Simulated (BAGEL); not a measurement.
# [SiF3]− (SMILES F[Si-](F)F) at HF/aug-cc-pVDZ (density fitting with qzvpp-jkfit)

Aim: the energy change on altering one bond length of [SiF3]− at HF/aug-cc-pVDZ (density fitting with qzvpp-jkfit), from 2 runs. 

The results are computed with BAGEL 1.2.2.

1 further run of the same task is left out (set aside as unsound or not needed).

## Step 1: The system as given

[SiF3]− has 4 atoms, charge -1, and is taken as a singlet. As SMILES, `F[Si-](F)F`. Geometry: relaxed at GFN2-xTB.

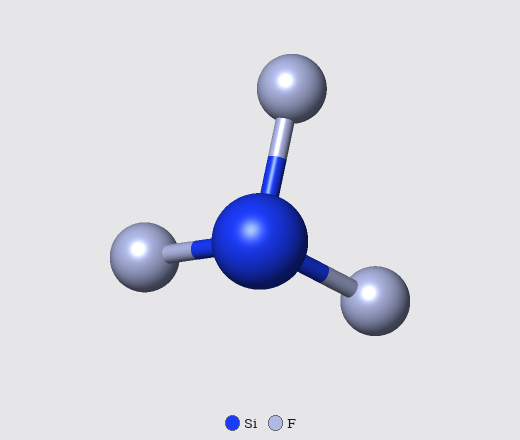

The structure, seen from a chosen angle (silicon blue, fluorine light blue).

## Step 2: The energy at HF/aug-cc-pVDZ (density fitting with qzvpp-jkfit)

Contents of hf.json:

```json
{ "bagel" : [

{
  "title" : "molecule",
  "basis" : "aug-cc-pvdz.json",
  "df_basis" : "qzvpp-jkfit",
  "angstrom" : "true",
  "geometry" : [
    { "atom" : "Si", "xyz" : [      -0.004470,       0.005770,       0.685050 ] },
    { "atom" : "F", "xyz" : [       1.428310,      -0.030960,      -0.216950 ] },
    { "atom" : "F", "xyz" : [      -0.687310,       1.250250,      -0.242810 ] },
    { "atom" : "F", "xyz" : [      -0.736530,      -1.225060,      -0.225300 ] }
  ]
},

{ "title" : "hf", "charge" : -1 },

{ "title" : "print", "file" : "orbitals.molden", "orbitals" : "true" }

]}
```

The basis set aug-cc-pVDZ is read from a file made from the Basis Set Exchange's data (not shown).

Run with:

```console
BAGEL_NUM_THREADS=1 BAGEL hf.json > hf.out
```

Output:

```text
* using 1 threads per process

  ===============================================================
  ===============================================================

  *** Geometry ***

  { "atom" : "Si", "xyz" : [     -0.008447,      0.010904,      1.294557 ] },
  { "atom" : "F", "xyz" : [      2.699115,     -0.058506,     -0.409976 ] },
  { "atom" : "F", "xyz" : [     -1.298828,      2.362630,     -0.458844 ] },
  { "atom" : "F", "xyz" : [     -1.391840,     -2.315028,     -0.425755 ] },

  Number of auxiliary basis functions:      359

  Since a DF basis is specified, we compute 2- and 3-index integrals:
    o Being stored without compression. Storage requirement is 0.026 GB

  Number of basis functions:       96
  Number of electrons      :       41

    * METHOD: MOLECULE                             0.11

  *** RHF ***

  === Nuclear Repulsion ===
   169.9611639501

      * DIIS with orbital gradients will be used.

  === RHF iteration (aug-cc-pvdz.json) ===
      0       -586.99403547          0.02280034           0.04
      1       -587.25034191          0.01878923           0.04
      2       -587.48345475          0.00183694           0.04
      3       -587.48704297          0.00027286           0.04
      4       -587.48719963          0.00007771           0.04
      5       -587.48721179          0.00001775           0.04
      6       -587.48721222          0.00000731           0.04
      7       -587.48721228          0.00000210           0.04
      8       -587.48721228          0.00000045           0.04
      9       -587.48721228          0.00000013           0.04
     10       -587.48721228          0.00000004           0.04
     11       -587.48721228          0.00000001           0.04
     12       -587.48721228          0.00000000           0.04
    * SCF iteration converged.

    * Permanent dipole moment:
           (   -0.006847,    -0.001226,     0.147798) a.u.

    * METHOD: HF                                   0.57

    * METHOD: PRINT                                0.02

  ===============================================================
```

It took 0.82 s on 1 thread of Arm Neoverse V2, shared host; peak memory 0.099 GiB.

## Step 3: The distorted shape at the same level

Contents of input.json:

```json
{ "bagel": [

{
  "title": "molecule",
  "basis": "aug-cc-pvdz.json",
  "df_basis": "qzvpp-jkfit",
  "angstrom": true,
  "geometry": [
    { "atom": "Si", "xyz": [      -0.720867,       0.024135,       1.136054 ] },
    { "atom": "F", "xyz": [       1.428310,      -0.030960,      -0.216950 ] },
    { "atom": "F", "xyz": [      -1.403707,       1.268615,       0.208194 ] },
    { "atom": "F", "xyz": [      -1.452927,      -1.206695,       0.225704 ] }
  ]
},

{
  "title": "hf",
  "charge": -1
},

{
  "title": "print",
  "file": "orbitals.molden",
  "orbitals": true
}

]}
```

The basis set aug-cc-pVDZ is read from a file made from the Basis Set Exchange's data (not shown).

Run with:

```console
BAGEL_NUM_THREADS=1 BAGEL input.json > input.out
```

Output:

```text
* using 1 threads per process

  ===============================================================
  ===============================================================

  *** Geometry ***

  { "atom" : "Si", "xyz" : [     -1.362241,      0.045609,      2.146831 ] },
  { "atom" : "F", "xyz" : [      2.699115,     -0.058506,     -0.409976 ] },
  { "atom" : "F", "xyz" : [     -2.652622,      2.397335,      0.393430 ] },
  { "atom" : "F", "xyz" : [     -2.745634,     -2.280323,      0.426519 ] },

  Number of auxiliary basis functions:      359

  Since a DF basis is specified, we compute 2- and 3-index integrals:
    o Being stored without compression. Storage requirement is 0.026 GB

  Number of basis functions:       96
  Number of electrons      :       41

    * METHOD: MOLECULE                             0.11

  *** RHF ***

  === Nuclear Repulsion ===
   149.4369268309

      * DIIS with orbital gradients will be used.

  === RHF iteration (aug-cc-pvdz.json) ===
      0       -586.82708591          0.02458337           0.04
      1       -586.98997406          0.02540779           0.04
      2       -587.40702640          0.00278359           0.04
      3       -587.41168465          0.00139534           0.04
      4       -587.41361215          0.00029251           0.04
      5       -587.41374207          0.00007547           0.04
      6       -587.41375402          0.00002312           0.04
      7       -587.41375511          0.00000526           0.04
      8       -587.41375517          0.00000193           0.04
      9       -587.41375517          0.00000066           0.04
     10       -587.41375518          0.00000025           0.04
     11       -587.41375518          0.00000010           0.04
     12       -587.41375518          0.00000005           0.04
     13       -587.41375518          0.00000001           0.04
     14       -587.41375518          0.00000001           0.04
    * SCF iteration converged.

    * Permanent dipole moment:
           (    1.928104,    -0.051149,    -1.170302) a.u.

    * METHOD: HF                                   0.63

    * METHOD: PRINT                                0.02

  ===============================================================
```

It took 0.88 s on 1 thread of Arm Neoverse V2, shared host; peak memory 0.099 GiB.

## Step 4: Outcome

Level: HF/aug-cc-pVDZ (density fitting with qzvpp-jkfit).

```
                                                              quantity          value
                                             first shape: total energy  -587.48721 Eh
                                              first shape: HOMO energy       -3.74 eV
                                              first shape: LUMO energy        5.01 eV
    first shape: HOMO–LUMO gap (to an unbound level, set by the basis)        8.75 eV
                                         distorted shape: total energy  -587.41376 Eh
                                          distorted shape: HOMO energy       -5.74 eV
                                          distorted shape: LUMO energy        4.61 eV
distorted shape: HOMO–LUMO gap (to an unbound level, set by the basis)       10.34 eV
    energy change with the Si1–F2 bond stretched from 1.693 to 2.540 Å       1.999 eV
```

What this shows: With the Si1–F2 bond stretched from 1.693 to 2.540 Å the energy rises by 2.00 eV (193 kJ/mol). The first shape isn't relaxed at this level, so the change isn't measured from a minimum.
